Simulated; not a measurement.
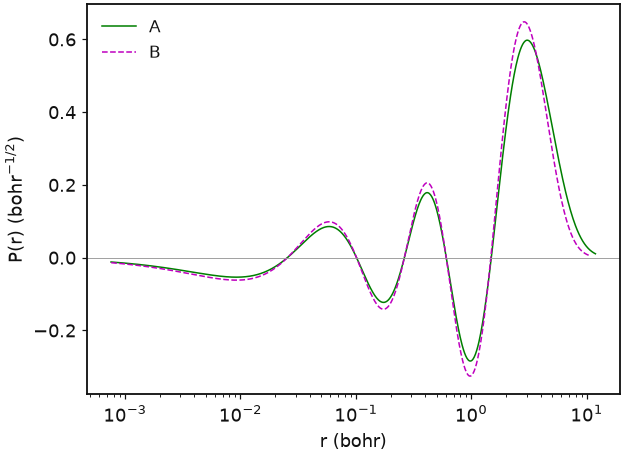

Two charge states of dysprosium were computed: Dy in [Xe] 4f7 5d3 6s2; Dy⁺ in [Xe] 4f7 5d2 6s2. Theory: scalar-relativistic Kohn-Sham, BLYP, spin-unpolarised, spherical densities, point nucleus (computed with the in-house radial solver).

The plot shows P(r) = r R(r) of the 6s orbital in both runs (large components where relativistic).

Question: Which curve belongs to which run?

Answer: A is Dy in [Xe] 4f7 5d3 6s2 (⟨r⟩ = 3.62 bohr, eigenvalue −4.63 eV); B is Dy⁺ in [Xe] 4f7 5d2 6s2 (⟨r⟩ = 3.25 bohr, eigenvalue −11.4 eV). Fewer electrons screen less, so the orbital shrinks.

Timing: two timed runs behind this needed 0.17 s of wall time each, on one thread (processor not recorded).
